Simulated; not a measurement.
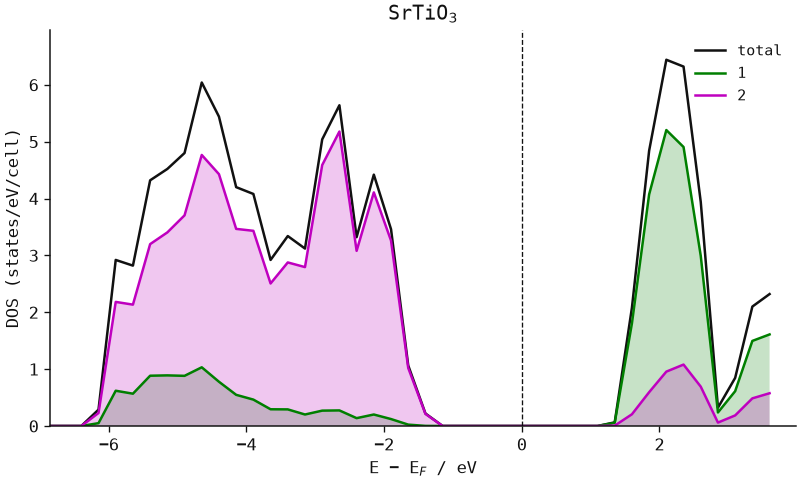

Density of states. Energies are counted from the Fermi level. The partial curves are projected on Löwdin-orthogonalised atomic shells.

The material is SrTiO3, space group P1 (No. 1), 5 atoms in the cell; a = 3.96 Å, b = 3.96 Å, c = 3.97 Å, α = 91.81°, β = 87.28°, γ = 91.85°.

DFT with PBE, PAW plane waves, Ueff = 4.19 eV on Ti d, spin-polarised, 5×5×5 k mesh, 420 eV cutoff, Fermi-Dirac smearing of 0.083 eV.

**Assign each number in the legend. The candidates: O, Ti.**

1 is Ti; 2 is O.

**Metal or insulator, going by the density of states?**

There is a gap; over the k points computed it is 2.84 eV.

The atoms aren't at rest in this cell (largest force 2.6 eV/Å), so the relaxed material can differ. The run started without moments.

The run behind this (5 atoms in its input) took 46 s (wall time) on one thread (processor not recorded). The program was a development build.
